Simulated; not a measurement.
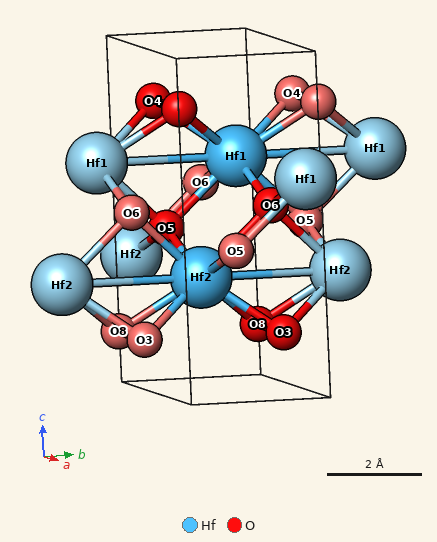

The structure as given in the input (ball-and-stick view of the cell of the calculation, seen slightly off an axis; neighbours outside the cell are drawn fainter; atoms are numbered from 1 in the order of the input). An atom can appear more than once, as a periodic image.

HfO3: geometry relaxation (part 1 of 2)

System: HfO3 (P2₁/m, 8 atoms in the cell).
Method: DFT PBEsol, scalar-relativistic, plane waves, PAW, no spin polarisation.

It belongs to a series of runs on one base structure; here: cell and atoms relaxed tightly for response. Figures and captions count atoms from 1; the log counts them from 0 in places.

Input
```yaml
crystal:
  lattice:
    - [4.0254078195, 0.0, 0.0184352449]
    - [0.0, 3.2103065602, 0.0]
    - [-0.9126381461, 0.0, 7.3714786296]
  atoms:
    - { symbol: Hf, position: [0.283917245, 0.75, 0.6558429871] }
    - { symbol: Hf, position: [0.716082755, 0.25, 0.3441570129] }
    - { symbol: O, position: [0.866046274, 0.75, 0.1848774586] }
    - { symbol: O, position: [0.133953726, 0.25, 0.8151225414] }
    - { symbol: O, position: [0.2403584026, 0.25, 0.4553490255] }
    - { symbol: O, position: [0.7596415974, 0.75, 0.5446509745] }
    - { symbol: O, position: [0.5032678629, 0.25, 0.8157810525] }
    - { symbol: O, position: [0.4967321371, 0.75, 0.1842189475] }
basis:
  ecutwfc: 420
kpoints:
  mp_grid: { grid: [6, 8, 4] }
hamiltonian:
  xc: pbesol
scf:
  occupations: { method: fixed }
output:
  forces: true
  stress: true
  eigenvalues: true
relax:
  adjacent_minimum: "off"
  f_tol: 0.001
  max_steps: 60
  cell: { stress_tol: 0.01 }
```

Run on 4 threads of Intel Xeon (Granite Rapids), 32 GiB of memory available, shared host.

Command:
```bash
dft run input.yaml --threads 4 --pin off --max-ram 12288MiB --backend cpu --events-out ev --progress --plain --runs-dir out
```

What the program printed
```
Engine: dft, x86_64-unknown-linux-gnu
Pseudopotentials: kind: paw
Pseudopotential: Hf, paw, valence charge 26, recommended cutoff 420 eV (normal), Hf.paw
Pseudopotential: O, paw, valence charge 6, recommended cutoff 420 eV (normal), O.paw
Functional definition: PBEsol
  exchange = pbesol_x
  correlation = pbesol_c
Crystal: 8 atoms, lattice volume = 95.314 Å³
Basis set: ecut = 420 eV, 1875 PW (Γ), exchange–correlation on 54×48×100 points (8 copies of the dense FFT grid, shifted against one another)
Bands: 53, of which v1, the nominal top of the filled ones, is band 44 counted from 1 (43 counted from 0)
Symmetry: 4 space group operations
Space group: P21/m (ITA 11), of the structure as read, at distance tolerance 4.6e-5 Å
k-points: 70 of 192
Non-local potential: Hf, projectors of the file, l = 0: 3, l = 1: 2, l = 2: 2, l = 3: 3
Non-local potential: O, projectors of the file, l = 0: 2, l = 1: 2, l = 2: 1
PAW form: soft (Blöchl's): semilocal exchange-correlation on the pseudo side does not see the compensation charge
PAW frozen core: Hf, regenerated for the run's functional, and the local potential with it (the file was generated under x = pbe(κ = 0.804, μ = 0.2195149727645171), c = pbe(β = 0.06672455060314922))
PAW frozen core: O, regenerated for the run's functional, and the local potential with it (the file was generated under x = pbe(κ = 0.804, μ = 0.2195149727645171), c = pbe(β = 0.06672455060314922))
PAW one-centre angular grid: Hf, 590 points (default); XC on 64 Gauss nodes
PAW one-centre angular grid: O, 110 points (default); XC on 64 Gauss nodes
Initial density: superposition of atomic densities (neutral atoms: chi_scale 0, normalization atom), corrected by the library's trained network
Initial wavefunctions: pseudopotential atomic-orbital guess
Functional: x = pbesol(κ = 0.804, μ = 0.12345679012345678), c = pbesol(β = 0.046)
SCF iter   1: F=—  HF=-34565.739816 eV  |F-HF|=—  |Δ(HF+E_count)|=         —  Δρ=2.35e-2  dr2=5.69e-1  ethr=1.77e-3  ⟨swp⟩=4.7  Hψ=11242  notcnv=0  defer=468
preconditioner: auto → Resta (q_TF=auto, 2.692 Å⁻¹)  ε∞=5.0  [insulator: Δε(μ)=3.374 eV  Ē_g=17.473 eV  n_scr=34 (ndim 8)  ℏωp=34.9 eV  f_vac=0.172  ε∞_Penn≈5.0]
SCF iter   2: F=—  HF=-34565.610446 eV  |F-HF|=—  |Δ(HF+E_count)|=   1.29e-1  Δρ=4.34e-3  dr2=1.01e-2  ethr=6.47e-4  ⟨swp⟩=2.0  Hψ=6013  notcnv=0  defer=451
SCF iter   3: F=—  HF=-34565.609211 eV  |F-HF|=—  |Δ(HF+E_count)|=   1.24e-3  Δρ=2.21e-3  dr2=4.35e-3  ethr=1.15e-5  ⟨swp⟩=2.0  Hψ=5856  notcnv=0  defer=490
SCF iter   4: F=—  HF=-34565.609183 eV  |F-HF|=—  |Δ(HF+E_count)|=   2.76e-5  Δρ=8.79e-4  dr2=8.12e-4  ethr=4.94e-6  ⟨swp⟩=2.0  Hψ=5713  notcnv=0  defer=490
SCF iter   5: F=—  HF=-34565.608972 eV  |F-HF|=—  |Δ(HF+E_count)|=   2.11e-4  Δρ=2.93e-4  dr2=7.50e-5  ethr=9.23e-7  ⟨swp⟩=2.0  Hψ=5874  notcnv=0  defer=490
SCF iter   6: F=—  HF=-34565.608999 eV  |F-HF|=—  |Δ(HF+E_count)|=   2.75e-5  Δρ=1.44e-4  dr2=2.08e-5  ethr=8.52e-8  ⟨swp⟩=2.0  Hψ=6577  notcnv=0  defer=279
SCF iter   7: F=—  HF=-34565.608999 eV  |F-HF|=—  |Δ(HF+E_count)|=   2.72e-7  Δρ=5.11e-5  dr2=2.62e-6  ethr=2.36e-8  ⟨swp⟩=2.0  Hψ=5857  notcnv=0  defer=281
SCF iter   8: F=—  HF=-34565.609000 eV  |F-HF|=—  |Δ(HF+E_count)|=   1.11e-6  Δρ=2.85e-5  dr2=6.98e-7  ethr=2.98e-9  ⟨swp⟩=2.0  Hψ=5868  notcnv=0  defer=291
SCF iter   9: F=—  HF=-34565.609000 eV  |F-HF|=—  |Δ(HF+E_count)|=   6.89e-8  Δρ=1.78e-5  dr2=2.44e-7  ethr=7.93e-10  ⟨swp⟩=2.0  Hψ=5899  notcnv=0  defer=292
SCF iter  10: F=-34565.609001 eV  HF=-34565.609000 eV  |F-HF|=2.03e-8  |Δ(HF+E_count)|=   5.38e-9  Δρ=4.43e-6  dr2=2.48e-8  ethr=1.14e-10  ⟨swp⟩=12.1  Hψ=16610  notcnv=0
SCF 1 converged in 10 iterations: F = -34565.609001 eV  dr2 = 2.48e-8
  greatest PAW one-centre occupation: 0.999 electrons in one spin orbital (limit 2), on the Hf atom at site 1 (counted from 0), in its partial waves of l = 3
relax step   1: F+E_penalty+E_count = -34565.60900051 eV  Δ(F+E_penalty+E_count) = +0.000e0 eV  max|allowed force component| = 8.181e-4 eV/Å  Δτ_max = 0.0000 Å  P = +0.006 GPa  Ω = 95.314 Å³  (10 SCF iters, dr2 threshold 1.00e-7 eV, accepted)
Crystal: 8 atoms, lattice volume = 95.367 Å³
Initial density: handed on by an earlier stage of this run
Initial wavefunctions: those handed on with the density
iter 1 solved again at ethr=9.76e-8 eV; its pass at ethr=3.10e-3 eV (dr2=8.59e-5 eV) is discarded
SCF iter   1: F=—  HF=-34565.608667 eV  |F-HF|=—  |Δ(HF+E_count)|=         —  Δρ=5.14e-4  dr2=8.55e-5  ethr=9.76e-8  ⟨swp⟩=2.1  Hψ=13178  notcnv=0  defer=237
preconditioner: auto → Resta (q_TF=auto, 2.692 Å⁻¹)  ε∞=5.0  [insulator: Δε(μ)=3.429 eV  Ē_g=17.444 eV  n_scr=34 (ndim 8)  ℏωp=34.8 eV  f_vac=0.169  ε∞_Penn≈5.0]
SCF iter   2: F=—  HF=-34565.608668 eV  |F-HF|=—  |Δ(HF+E_count)|=   1.03e-6  Δρ=2.48e-4  dr2=1.74e-5  ethr=9.72e-8  ⟨swp⟩=2.0  Hψ=4841  notcnv=0  defer=237
SCF iter   3: F=—  HF=-34565.608656 eV  |F-HF|=—  |Δ(HF+E_count)|=   1.17e-5  Δρ=6.85e-5  dr2=3.73e-6  ethr=1.97e-8  ⟨swp⟩=2.0  Hψ=5993  notcnv=0  defer=237
SCF iter   4: F=—  HF=-34565.608661 eV  |F-HF|=—  |Δ(HF+E_count)|=   5.36e-6  Δρ=2.06e-5  dr2=4.52e-7  ethr=4.24e-9  ⟨swp⟩=2.4  Hψ=5812  notcnv=0  defer=237
SCF iter   5: F=—  HF=-34565.608661 eV  |F-HF|=—  |Δ(HF+E_count)|=   1.14e-9  Δρ=1.01e-5  dr2=1.14e-7  ethr=5.13e-10  ⟨swp⟩=2.6  Hψ=5876  notcnv=0  defer=237
SCF iter   6: F=—  HF=-34565.608661 eV  |F-HF|=—  |Δ(HF+E_count)|=   6.73e-9  Δρ=3.71e-6  dr2=1.45e-8  ethr=1.30e-10  ⟨swp⟩=2.0  Hψ=5713  notcnv=0  defer=237
SCF iter   7: F=—  HF=-34565.608661 eV  |F-HF|=—  |Δ(HF+E_count)|=   1.22e-8  Δρ=2.00e-6  dr2=3.13e-9  ethr=1.65e-11  ⟨swp⟩=2.0  Hψ=5785  notcnv=0  defer=237
SCF iter   8: F=-34565.608661 eV  HF=-34565.608661 eV  |F-HF|=3.86e-10  |Δ(HF+E_count)|=  8.44e-10  Δρ=6.20e-7  dr2=2.99e-10  ethr=1.42e-12  ⟨swp⟩=9.2  Hψ=18850  notcnv=0
SCF 2 converged in 8 iterations: F = -34565.608661 eV  dr2 = 2.99e-10
relax step   2: F+E_penalty+E_count = -34565.60866135 eV  Δ(F+E_penalty+E_count) = +3.392e-4 eV  max|allowed force component| = 9.526e-4 eV/Å  Δτ_max = 0.0014 Å  P = -0.003 GPa  Ω = 95.367 Å³  energy of the carried Pulay correction = -3.439e-4 eV  (8 SCF iters, dr2 threshold 1.25e-9 eV, accepted)
Crystal: 8 atoms, lattice volume = 95.370 Å³
iter 1 solved again at ethr=3.57e-9 eV; its pass at ethr=3.10e-3 eV (dr2=3.14e-6 eV) is discarded
SCF iter   1: F=—  HF=-34565.608616 eV  |F-HF|=—  |Δ(HF+E_count)|=         —  Δρ=1.22e-4  dr2=3.12e-6  ethr=3.57e-9  ⟨swp⟩=2.1  Hψ=13192  notcnv=0  defer=184
preconditioner: auto → Resta (q_TF=auto, 2.692 Å⁻¹)  ε∞=5.0  [insulator: Δε(μ)=3.429 eV  Ē_g=17.445 eV  n_scr=34 (ndim 8)  ℏωp=34.8 eV  f_vac=0.170  ε∞_Penn≈5.0]
SCF iter   2: F=—  HF=-34565.608635 eV  |F-HF|=—  |Δ(HF+E_count)|=   1.87e-5  Δρ=6.08e-5  dr2=7.30e-7  ethr=3.55e-9  ⟨swp⟩=2.0  Hψ=5993  notcnv=0  defer=184
SCF iter   3: F=—  HF=-34565.608635 eV  |F-HF|=—  |Δ(HF+E_count)|=   3.13e-8  Δρ=2.36e-5  dr2=1.54e-7  ethr=8.29e-10  ⟨swp⟩=2.0  Hψ=5545  notcnv=0  defer=184
SCF iter   4: F=—  HF=-34565.608635 eV  |F-HF|=—  |Δ(HF+E_count)|=   2.15e-9  Δρ=3.67e-6  dr2=6.69e-9  ethr=1.75e-10  ⟨swp⟩=2.0  Hψ=5245  notcnv=0  defer=184
SCF iter   5: F=—  HF=-34565.608635 eV  |F-HF|=—  |Δ(HF+E_count)|=   3.14e-9  Δρ=8.21e-7  dr2=9.21e-10  ethr=7.61e-12  ⟨swp⟩=2.0  Hψ=4779  notcnv=0  defer=184
SCF iter   6: F=—  HF=-34565.608635 eV  |F-HF|=—  |Δ(HF+E_count)|=  4.87e-10  Δρ=6.23e-7  dr2=3.38e-10  ethr=1.00e-12  ⟨swp⟩=8.3  Hψ=17936  notcnv=0
SCF iter   7: F=-34565.608635 eV  HF=-34565.608635 eV  |F-HF|=1.46e-11  |Δ(HF+E_count)|=  8.00e-11  Δρ=2.00e-7  dr2=4.41e-11  ethr=1.00e-12  ⟨swp⟩=4.9  Hψ=12708  notcnv=0
SCF 3 converged in 7 iterations: F = -34565.608635 eV  dr2 = 4.41e-11
relax step   3: F+E_penalty+E_count = -34565.60863516 eV  Δ(F+E_penalty+E_count) = +2.618e-5 eV  max|allowed force component| = 4.141e-4 eV/Å  Δτ_max = 0.0003 Å  P = +0.001 GPa  Ω = 95.370 Å³  energy of the carried Pulay correction = -3.705e-4 eV  (7 SCF iters, dr2 threshold 2.62e-10 eV, accepted)
Initial wavefunctions: pseudopotential atomic-orbital guess (no wavefunctions were taken with the density)
iter 1 solved again at ethr=1.46e-8 eV; its pass at ethr=3.10e-3 eV (dr2=1.28e-5 eV) is discarded
SCF iter   1: F=—  HF=-34565.609006 eV  |F-HF|=—  |Δ(HF+E_count)|=         —  Δρ=1.06e-5  dr2=1.74e-8  ethr=1.46e-8  ⟨swp⟩=4.6  Hψ=23952  notcnv=0  defer=490
preconditioner: auto → Resta (q_TF=auto, 2.692 Å⁻¹)  ε∞=5.0  [insulator: Δε(μ)=3.429 eV  Ē_g=17.450 eV  n_scr=34 (ndim 8)  ℏωp=34.8 eV  f_vac=0.169  ε∞_Penn≈5.0]
SCF iter   2: F=—  HF=-34565.609025 eV  |F-HF|=—  |Δ(HF+E_count)|=   1.90e-5  Δρ=5.63e-6  dr2=6.31e-9  ethr=1.97e-11  ⟨swp⟩=3.0  Hψ=9047  notcnv=0  defer=378
SCF iter   3: F=—  HF=-34565.609025 eV  |F-HF|=—  |Δ(HF+E_count)|=   8.38e-9  Δρ=2.69e-6  dr2=1.17e-9  ethr=7.17e-12  ⟨swp⟩=2.0  Hψ=5709  notcnv=0  defer=378
SCF iter   4: F=—  HF=-34565.609025 eV  |F-HF|=—  |Δ(HF+E_count)|=   3.00e-9  Δρ=6.28e-7  dr2=2.05e-10  ethr=1.33e-12  ⟨swp⟩=2.0  Hψ=5989  notcnv=0  defer=378
SCF iter   5: F=—  HF=-34565.609025 eV  |F-HF|=—  |Δ(HF+E_count)|=  2.91e-11  Δρ=1.34e-7  dr2=8.31e-12  ethr=1.00e-12  ⟨swp⟩=1.6  Hψ=3634  notcnv=0  defer=378
SCF iter   6: F=-34565.609025 eV  HF=-34565.609025 eV  |F-HF|=7.28e-12  |Δ(HF+E_count)|=  7.28e-12  Δρ=5.56e-8  dr2=2.30e-12  ethr=1.00e-12  ⟨swp⟩=13.2  Hψ=20555  notcnv=0
SCF 4 converged in 6 iterations: F = -34565.609025 eV  dr2 = 2.30e-12
relax step   4: F+E_penalty+E_count = -34565.60902515 eV  Δ(F+E_penalty+E_count) = -3.900e-4 eV  max|allowed force component| = 4.608e-4 eV/Å  Δτ_max = 0.0000 Å  P = +0.008 GPa  Ω = 95.370 Å³  stress off target by 1.17e-2 GPa  SCF on the basis re-selected at this cell (its energy is not comparable with the rows above)  (6 SCF iters)
basis re-selected at this cell: Δ(F+E_penalty+E_count) = -3.900e-4 eV, ΔP = +0.007 GPa vs the last step (what re-selecting the basis moved, of the pressure what is left beyond the Pulay correction that the steps carried, after the strain that the cell walked since its last selection, with what the two solves' SCF thresholds leave and, on support functions, any second-order correction that the steps lacked; it is no measure of the basis error at this ecutwfc). This SCF's stress stands 1.17e-2 GPa from its target on what of the cell is left free (relax.cell.stress_tol is 1.00e-2 GPa) and its largest allowed force component is 4.61e-4 eV/Å (relax.f_tol is 1.00e-3 eV/Å): not within both, so this SCF does not close the relaxation
Crystal: 8 atoms, lattice volume = 95.404 Å³
Basis set: ecut = 420 eV, 1879 PW (Γ), exchange–correlation on 54×48×100 points (8 copies of the dense FFT grid, shifted against one another)
iter 1 solved again at ethr=3.84e-8 eV; its pass at ethr=3.10e-3 eV (dr2=3.38e-5 eV) is discarded
SCF iter   1: F=—  HF=-34565.608802 eV  |F-HF|=—  |Δ(HF+E_count)|=         —  Δρ=3.25e-4  dr2=3.34e-5  ethr=3.84e-8  ⟨swp⟩=2.0  Hψ=13173  notcnv=0  defer=237
preconditioner: auto → Resta (q_TF=auto, 2.692 Å⁻¹)  ε∞=5.0  [insulator: Δε(μ)=3.429 eV  Ē_g=17.444 eV  n_scr=34 (ndim 8)  ℏωp=34.8 eV  f_vac=0.170  ε∞_Penn≈5.0]
SCF iter   2: F=—  HF=-34565.608819 eV  |F-HF|=—  |Δ(HF+E_count)|=   1.73e-5  Δρ=1.57e-4  dr2=7.01e-6  ethr=3.79e-8  ⟨swp⟩=2.0  Hψ=5633  notcnv=0  defer=237
SCF iter   3: F=—  HF=-34565.608815 eV  |F-HF|=—  |Δ(HF+E_count)|=   4.01e-6  Δρ=4.39e-5  dr2=1.54e-6  ethr=7.97e-9  ⟨swp⟩=2.0  Hψ=5993  notcnv=0  defer=237
SCF iter   4: F=—  HF=-34565.608815 eV  |F-HF|=—  |Δ(HF+E_count)|=   2.60e-7  Δρ=1.34e-5  dr2=1.95e-7  ethr=1.75e-9  ⟨swp⟩=2.2  Hψ=5777  notcnv=0  defer=237
SCF iter   5: F=—  HF=-34565.608815 eV  |F-HF|=—  |Δ(HF+E_count)|=   5.22e-9  Δρ=6.59e-6  dr2=4.94e-8  ethr=2.21e-10  ⟨swp⟩=2.1  Hψ=5139  notcnv=0  defer=237
SCF iter   6: F=—  HF=-34565.608815 eV  |F-HF|=—  |Δ(HF+E_count)|=   3.54e-9  Δρ=2.42e-6  dr2=6.49e-9  ethr=5.62e-11  ⟨swp⟩=2.0  Hψ=5739  notcnv=0  defer=237
SCF iter   7: F=—  HF=-34565.608815 eV  |F-HF|=—  |Δ(HF+E_count)|=   5.66e-9  Δρ=1.26e-6  dr2=1.28e-9  ethr=7.38e-12  ⟨swp⟩=2.0  Hψ=5766  notcnv=0  defer=237
SCF iter   8: F=-34565.608815 eV  HF=-34565.608815 eV  |F-HF|=2.04e-10  |Δ(HF+E_count)|=  4.87e-10  Δρ=3.90e-7  dr2=1.27e-10  ethr=1.00e-12  ⟨swp⟩=8.5  Hψ=19274  notcnv=0
SCF 5 converged in 8 iterations: F = -34565.608815 eV  dr2 = 1.27e-10
relax step   5: F+E_penalty+E_count = -34565.60881477 eV  Δ(F+E_penalty+E_count) = +2.104e-4 eV  max|allowed force component| = 2.237e-4 eV/Å  Δτ_max = 0.0009 Å  P = +0.001 GPa  Ω = 95.404 Å³  energy of the carried Pulay correction = -2.120e-4 eV  (8 SCF iters, dr2 threshold 3.44e-10 eV, accepted)
iter 1 solved again at ethr=1.47e-8 eV; its pass at ethr=3.10e-3 eV (dr2=1.29e-5 eV) is discarded
SCF iter   1: F=—  HF=-34565.608986 eV  |F-HF|=—  |Δ(HF+E_count)|=         —  Δρ=2.50e-5  dr2=1.92e-8  ethr=1.47e-8  ⟨swp⟩=4.6  Hψ=23936  notcnv=0  defer=490
preconditioner: auto → Resta (q_TF=auto, 2.692 Å⁻¹)  ε∞=5.0  [insulator: Δε(μ)=3.429 eV  Ē_g=17.450 eV  n_scr=34 (ndim 8)  ℏωp=34.8 eV  f_vac=0.170  ε∞_Penn≈5.0]
SCF iter   2: F=—  HF=-34565.609014 eV  |F-HF|=—  |Δ(HF+E_count)|=   2.80e-5  Δρ=1.27e-5  dr2=6.19e-9  ethr=2.18e-11  ⟨swp⟩=3.0  Hψ=9067  notcnv=0  defer=380
SCF iter   3: F=—  HF=-34565.609015 eV  |F-HF|=—  |Δ(HF+E_count)|=   1.60e-6  Δρ=5.83e-6  dr2=1.21e-9  ethr=7.04e-12  ⟨swp⟩=2.0  Hψ=5707  notcnv=0  defer=380
SCF iter   4: F=—  HF=-34565.609016 eV  |F-HF|=—  |Δ(HF+E_count)|=   3.90e-7  Δρ=1.79e-6  dr2=3.70e-10  ethr=1.38e-12  ⟨swp⟩=2.0  Hψ=5915  notcnv=0  defer=380
SCF iter   5: F=—  HF=-34565.609016 eV  |F-HF|=—  |Δ(HF+E_count)|=   3.57e-8  Δρ=2.78e-7  dr2=1.05e-11  ethr=1.00e-12  ⟨swp⟩=2.0  Hψ=4597  notcnv=0  defer=380
SCF iter   6: F=—  HF=-34565.609016 eV  |F-HF|=—  |Δ(HF+E_count)|=  6.69e-10  Δρ=1.01e-7  dr2=4.48e-12  ethr=1.00e-12  ⟨swp⟩=13.2  Hψ=20788  notcnv=0
SCF iter   7: F=-34565.609016 eV  HF=-34565.609016 eV  |F-HF|=7.28e-12  |Δ(HF+E_count)|=  1.46e-11  Δρ=3.13e-8  dr2=9.33e-13  ethr=1.00e-12  ⟨swp⟩=5.1  Hψ=15383  notcnv=0
SCF 6 converged in 7 iterations: F = -34565.609016 eV  dr2 = 9.33e-13
relax step   6: F+E_penalty+E_count = -34565.60901576 eV  Δ(F+E_penalty+E_count) = -2.010e-4 eV  max|allowed force component| = 2.503e-4 eV/Å  Δτ_max = 0.0000 Å  P = +0.005 GPa  Ω = 95.404 Å³  stress off target by 8.07e-3 GPa  SCF on the basis re-selected at this cell (its energy is not comparable with the rows above)  (7 SCF iters)
```

Time and hardware: the PBEsol cell relaxation behind this (8 atoms in its input) took 17 s (wall time) on 4 threads of Intel Xeon 6975P-C (Granite Rapids). The machine was shared with other jobs. The program was a development build.
